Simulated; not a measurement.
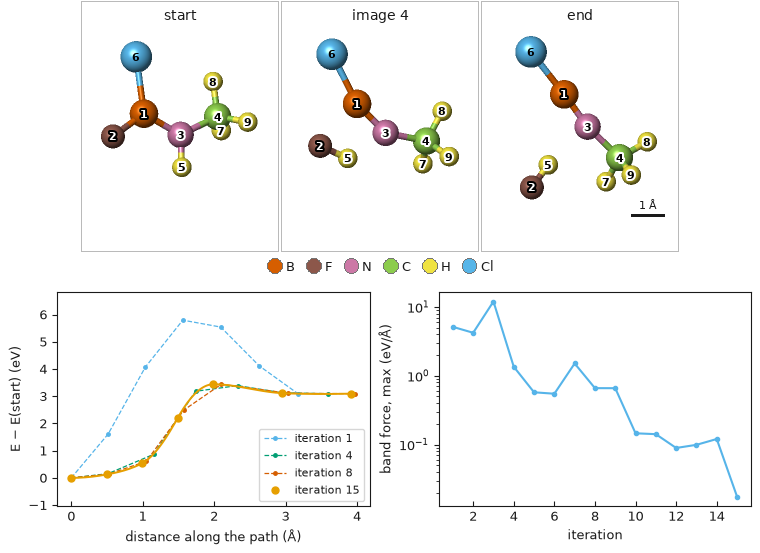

NEB run on CH₄BClFN. Images are numbered from 0 (start) to 6 (end). The plot follows the band through its iterations. A ball-and-stick model, seen from a free direction.

All numbers below come from RKS PBE0-D4/def2-SVP. Run with 5 movable images; climbing image.

### Judge this run.

The run is converged, with reservations. The band converged in 15 iterations. The largest component of the band force went from 5.2 to 0.018 eV/Å. The climbing image converged on the top of the path. The largest force component is 0.42 eV/Å at the start and 0.42 eV/Å at the end; unless such forces sit on atoms held in place, that end is no minimum, and the barrier measured from it can be far off. The first iteration put the highest image at 5.79 eV. The highest point, image 4, lies 3.44 eV above the start and 0.35 eV above the end; the end is at +3.09 eV relative to the start.

A run of the calculation behind this (9 atoms in its input) took 1.9 min of wall time on 4 threads of Arm Neoverse V1. The command was `dft run in.yaml --threads 4 --pin off --events-out ev --progress --plain --max-ram 9574MiB`. The host was shared, so the time is rough. The program was a development build.
